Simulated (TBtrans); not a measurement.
# Conductance against thickness: layers of CaO(001) between Ta(100) leads

Runs of layers of CaO(001) between Ta(100) leads, by PBEsol in SIESTA and TBtrans, DZP basis; each point is a run of its own. The atoms stand where they were built, without relaxation. Spin–orbit coupling is left out. Both spins are treated alike. The vertical scale is logarithmic.

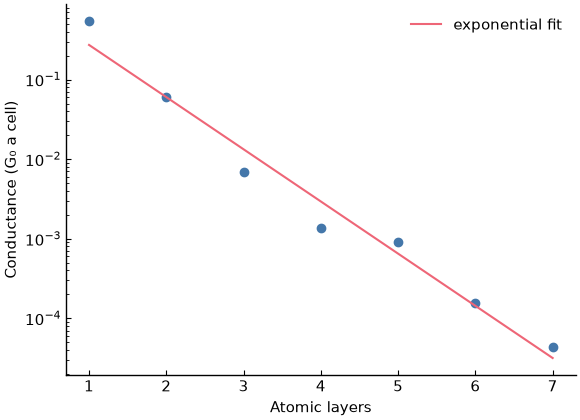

The conductance falls by a factor e for every 0.66 layers, which is a decay of β = 1.51 per layer.

| Atomic layers | Conductance (G₀ a cell) |
| --- | --- |
| 1 | 0.544 |
| 2 | 0.0608 |
| 3 | 0.00688 |
| 4 | 0.00135 |
| 5 | 0.000911 |
| 6 | 0.000158 |
| 7 | 4.31 × 10⁻⁵ |

Values given without a source come from calculations.

Measured cost of this study's runs, whether or not they are used above (TBtrans, transmission, PBEsol, k-mesh 8×8×2, basis DZP, transverse mesh 16×16), all on 4 MPI ranks of Arm Neoverse V1, shared host:

| formula | atoms | wall time |
| --- | --- | --- |
| CaTa13O | 15 | 98 s |
| CaTa6O | 16 | 100 s |
| Ca3Ta13O3 | 19 | 1.7 min |
| CaTa3O | 20 | 98 s |
| Ca5Ta13O5 | 23 | 1.7 min |
| CaTa2O | 24 | 1.7 min |
| Ca7Ta13O7 | 27 | 1.7 min |

Each time is that of one step. Some steps read the files of earlier runs, which need not all be listed here.
